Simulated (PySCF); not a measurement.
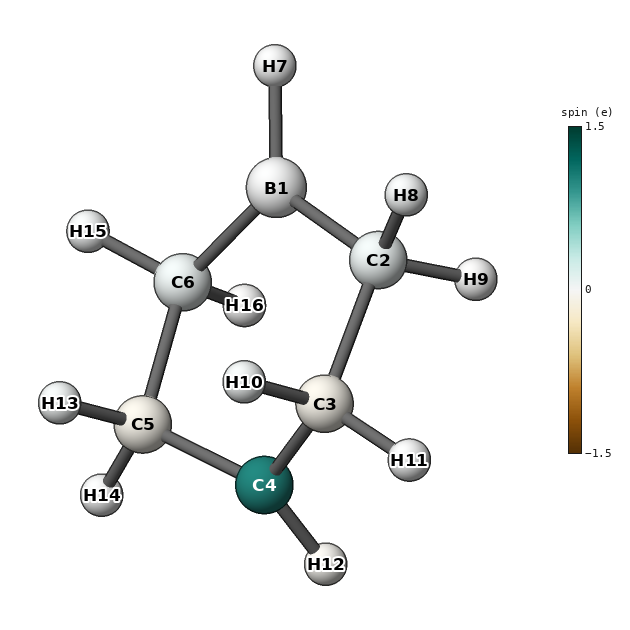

Atoms are coloured by their Mulliken spin populations. Charge 0, doublet. The geometry was computed by an optimisation with GFN2-xTB. No frequency run is at hand to confirm it as a minimum. Level of theory: UKS B3LYP, pcH-1 on B C H, non-relativistic (PySCF 2.14.0).

Give the Mulliken spin populations atom by atom.

```tsv
atom	value (e)
B1	0.00
C2	0.05
C3	−0.08
C4	1.01
C5	−0.08
C6	0.05
H7	0.00
H8	0.01
H9	0.00
H10	0.03
H11	0.00
H12	−0.04
H13	0.03
H14	0.00
H15	0.01
H16	0.00
```

Mulliken values depend strongly on the basis set. The geometry is semi-empirical. Around B such bond lengths and angles can be off by a tenth of an ångström or more and by several degrees, and values that hang on the shape move with them.

Run time: the PySCF run behind this (16 atoms in its input) took 37 s (wall time) on one thread of Arm Neoverse V2, with a peak memory of 1 GiB. The host was shared, so the time is rough.
